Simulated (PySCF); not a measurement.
Spin–spin coupling calculation, with input and output: C3H8AlP

C3H8AlP, computed with B97-2/6-311G** indirect spin-spin coupling, non-relativistic, IEF-PCM benzene (PySCF 2.14.0).

The geometry comes from this level: GFN2-xTB. It belongs to a series of runs on one base structure; here: solvent benzene; B97-2/6-311G**. Figures and captions count atoms from 1; the log counts them from 0 in places.

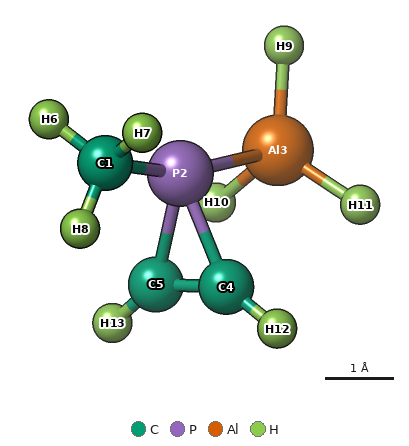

Fig. 1: The structure as given in the input (ball-and-stick view, seen at a tilt; atoms are numbered from 1 in the order of the input). Sticks mark near contacts. Bond lengths as drawn: Al–H 1.56 to 1.58 Å, Al–P 2.47 Å, C–C 1.31 Å, C–H 1.07 to 1.09 Å and C–P 1.82 to 1.86 Å.

### Results in brief

| quantity | value |
| --- | --- |
| outcome | converged |
| total energy | −702.834762 hartree |
| HOMO | −6.97 eV |
| LUMO | −0.61 eV |
| dipole moment | 5.79 D |
| hardware | 1 CPU thread, shared host |
| wall time | 25 s |
| peak memory | 0.87 GiB |

### Notes

Settings chosen away from the usual ones: solvent benzene; B97-2/6-311G**.

### Input file
```
{"job": {"kind": "j", "xc": "B97-2", "basis": "6-311G**", "solvent": "benzene"}, "charge": 0, "multiplicity": 1}
C     -1.387750     1.710635    -0.135531
P      0.037070     0.516402     0.009956
Al     2.232647    -0.609658     0.180097
C     -0.712846    -1.027932     0.618324
C     -0.596462    -1.044353    -0.686119
H     -1.203913     2.391421    -0.964876
H     -1.463768     2.298221     0.778017
H     -2.318947     1.175263    -0.302985
H      3.232511     0.588744     0.227436
H      2.092533    -1.437299    -1.152697
H      1.893489    -1.382842     1.509828
H     -1.039928    -1.570869     1.477581
H     -0.769023    -1.607246    -1.576758
```

The first line tells a small driver script what to run in PySCF; the rest is the geometry in Å.

Command:
```bash
OMP_NUM_THREADS=1 python <driver script> task.json out
```

### The program's output
```
coarse grid: 11472 points
cycle   1  E = -702.8069094710  dE =  3.659e-01  |g| = 3.526e-01  |ddm| = 2.849e+00
cycle   2  E = -702.8070418850  dE = -1.324e-04  |g| = 3.474e-01  |ddm| = 6.040e-01
cycle   3  E = -702.8365608521  dE = -2.952e-02  |g| = 6.045e-02  |ddm| = 3.844e-01
cycle   4  E = -702.8376126305  dE = -1.052e-03  |g| = 2.087e-02  |ddm| = 8.931e-02
cycle   5  E = -702.8377300248  dE = -1.174e-04  |g| = 6.062e-03  |ddm| = 2.390e-02
cycle   6  E = -702.8377398060  dE = -9.781e-06  |g| = 1.360e-03  |ddm| = 7.594e-03
final grid: 100416 points
cycle   7  E = -702.8347610014  dE = -3.447e-05  |g| = 3.942e-03  |ddm| = 2.311e-02
cycle   8  E = -702.8347608617  dE =  1.397e-07  |g| = 2.705e-03  |ddm| = 3.948e-03
cycle   9  E = -702.8347619846  dE = -1.123e-06  |g| = 1.150e-03  |ddm| = 3.400e-03
cycle  10  E = -702.8347623431  dE = -3.584e-07  |g| = 1.665e-04  |ddm| = 1.214e-03
cycle  11  E = -702.8347623474  dE = -4.345e-09  |g| = 9.074e-05  |ddm| = 1.793e-04
cycle  12  E = -702.8347623494  dE = -1.971e-09  |g| = 2.098e-05  |ddm| = 7.725e-05
cycle  13  E = -702.8347623495  dE = -9.891e-11  |g| = 5.485e-06  |ddm| = 2.273e-05
```

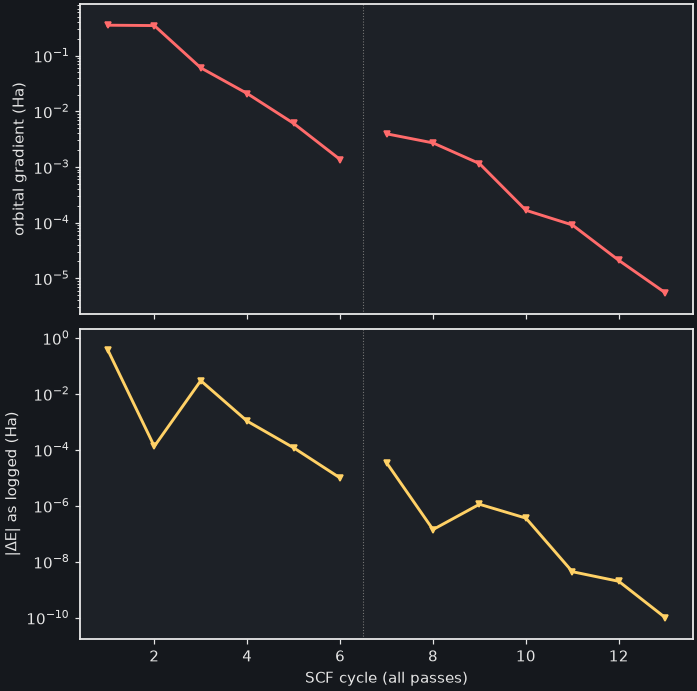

Fig. 2: Convergence of the self-consistent field: orbital gradient and size of the energy change against the SCF cycle. The dotted line marks the change from a coarse to the final integration grid. The first 6 cycles use a coarse grid, the final grid takes over at cycle 7, and the field converges after 13 cycles in all.

```
converged SCF energy = -702.8347623495

Indirect spin-spin couplings (Hz)
  i      j    bonds     total        FC       PSO       DSO        SD
  0 C    1 P    1    -58.206   -60.329    -3.404     0.179     5.349
  0 C    2 Al   2      1.470     1.501     0.047    -0.078         -
  0 C    3 C    2      0.513     0.550    -0.019    -0.017         -
  0 C    4 C    2      0.407     0.431    -0.007    -0.017         -
  0 C    5 H    1    118.835   117.058     1.129     0.648         -
  0 C    6 H    1    119.962   118.193     1.118     0.651         -
  0 C    7 H    1    131.582   129.965     0.924     0.693         -
  0 C    8 H    3      3.152     3.239     0.076    -0.163         -
  0 C    9 H    3     -0.048     0.075     0.122    -0.245         -
  0 C   10 H    3      0.228     0.352     0.124    -0.248         -
  0 C   11 H    3     -1.486    -1.402     0.156    -0.240         -
  0 C   12 H    3     -1.387    -1.307     0.158    -0.239         -
  1 P    2 Al   1      9.569    11.571    -1.271     0.106    -0.838
  1 P    3 C    1    -26.528   -25.355     0.663     0.179    -2.016
  1 P    4 C    1    -27.421   -26.279     0.687     0.179    -2.008
  1 P    5 H    2     10.684    10.633    -0.131    -0.157     0.339
  1 P    6 H    2      8.117     8.070    -0.113    -0.161     0.321
  1 P    7 H    2    -12.378   -12.721     0.686    -0.207    -0.136
  1 P    8 H    2     65.990    65.586     0.020     0.013     0.371
  1 P    9 H    2     16.286    16.067     0.383     0.041    -0.205
  1 P   10 H    2     18.731    18.478     0.398     0.054    -0.198
  1 P   11 H    2     19.778    16.798     0.768    -0.723     2.935
  1 P   12 H    2     19.204    16.199     0.763    -0.723     2.965
  2 Al   3 C    2     -0.249    -0.275     0.003     0.023         -
  2 Al   4 C    2     -0.329    -0.391     0.037     0.026         -
  2 Al   5 H    3     -0.426    -0.329     0.117    -0.214         -
  2 Al   6 H    3     -0.337    -0.228     0.119    -0.227         -
  2 Al   7 H    3      0.401     0.514     0.198    -0.311         -
  2 Al   8 H    1    217.897   219.136    -1.440     0.200         -
  2 Al   9 H    1    239.250   240.482    -1.480     0.248         -
  2 Al  10 H    1    239.576   240.803    -1.475     0.248         -
  2 Al  11 H    3      1.169     1.182     0.136    -0.150         -
  2 Al  12 H    3      1.406     1.407     0.141    -0.143         -
  3 C    4 C    1     67.665    73.605    -6.137     0.197         -
  3 C    5 H    3      8.120     8.393     0.163    -0.435         -
  3 C    6 H    3      1.955     1.947     0.153    -0.145         -
  3 C    7 H    3      1.505     1.407    -0.054     0.151         -
  3 C    8 H    3      1.527     1.721     0.101    -0.295         -
  3 C    9 H    3      2.944     2.831     0.144    -0.032         -
  3 C   10 H    3      5.348     5.086    -0.096     0.358         -
  3 C   11 H    1    218.267   218.692    -1.268     0.844         -
  3 C   12 H    2      1.936     2.443     0.247    -0.754         -
  4 C    5 H    3      0.888     0.912     0.177    -0.201         -
  4 C    6 H    3      7.927     8.166     0.173    -0.411         -
  4 C    7 H    3      2.774     2.670    -0.087     0.192         -
  4 C    8 H    3      1.168     1.359     0.100    -0.290         -
  4 C    9 H    3      5.553     5.284    -0.098     0.367         -
  4 C   10 H    3      2.809     2.697     0.141    -0.029         -
  4 C   11 H    2      1.798     2.312     0.240    -0.753         -
  4 C   12 H    1    218.638   219.079    -1.286     0.845         -
  5 H    6 H    2    -13.197   -13.246     2.596    -2.548         -
  5 H    7 H    2    -11.457   -11.463     2.575    -2.569         -
  5 H    8 H    4     -0.350    -0.199     0.156    -0.307         -
  5 H   10 H    4     -0.525    -0.083     0.642    -1.084         -
  5 H   11 H    4      0.400     0.849     1.224    -1.673         -
  5 H   12 H    4      1.264     1.446     0.590    -0.772         -
  6 H    7 H    2    -11.356   -11.366     2.571    -2.561         -
  6 H    8 H    4     -0.377    -0.192     0.218    -0.403         -
  6 H    9 H    4     -0.359     0.085     0.665    -1.108         -
  6 H   11 H    4      1.514     1.650     0.487    -0.623         -
  6 H   12 H    4      0.775     1.208     1.214    -1.647         -
  7 H    8 H    4     -0.308     0.089     0.634    -1.031         -
  7 H   10 H    4      0.224     0.540     0.576    -0.892         -
  8 H    9 H    2     14.186    15.382     0.659    -1.855         -
  8 H   10 H    2     13.808    15.011     0.663    -1.866         -
  8 H   11 H    4     -0.544    -0.019     0.634    -1.158         -
  8 H   12 H    4     -0.405     0.115     0.622    -1.143         -
  9 H   10 H    2      7.575     8.612     0.529    -1.566         -
  9 H   11 H    4     -0.945    -0.757     0.653    -0.840         -
  9 H   12 H    4      1.150     0.684    -0.394     0.860         -
 10 H   11 H    4      1.097     0.652    -0.357     0.802         -
 10 H   12 H    4     -0.959    -0.765     0.651    -0.845         -
 11 H   12 H    3      0.242     0.586     1.893    -2.237         -
```

Hardware: one thread of Intel Xeon Platinum 8259CL. The machine was shared with other jobs.
